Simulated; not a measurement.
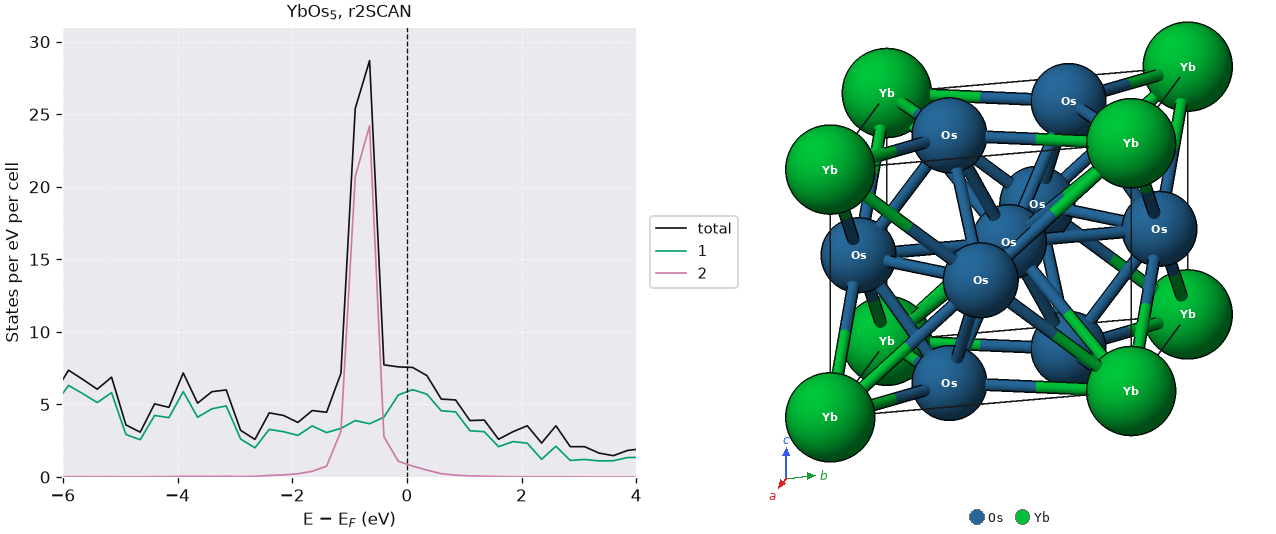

Density of states, beside the structure. Energies are counted from the Fermi level. The partial curves are projected on Löwdin-orthogonalised atomic shells.

System: YbOs₅, space group P6/mmm (No. 191), 6 atoms in the cell, a structure borrowed from another compound; a = 4.99 Å, b = 4.99 Å, c = 3.98 Å, α = 90.00°, β = 90.00°, γ = 60.00°.

Computed with an electronic-structure code: DFT with r2SCAN, PAW plane waves, no spin polarisation, 6×6×6 k mesh, 500 eV cutoff.

**The numbered curves are projections. Which is which? The candidates: Os 5d, Yb 4f.**

1 is Os 5d; 2 is Yb 4f.

**Metal or insulator, and how many states lie at the Fermi level?**

It is a metal. The density of states at the Fermi level is about 7.6 per eV and cell (mean within 0.25 eV), or 1.3 per atom.

The structure was built from a prototype or by substitution, so it need not be a known phase. The cell is at 70 GPa in this functional. Spin-orbit coupling is left out, which matters for Os and Yb.

The run behind this (6 atoms in its input) needed 2.7 min on one thread (processor not recorded). The program was a development build.
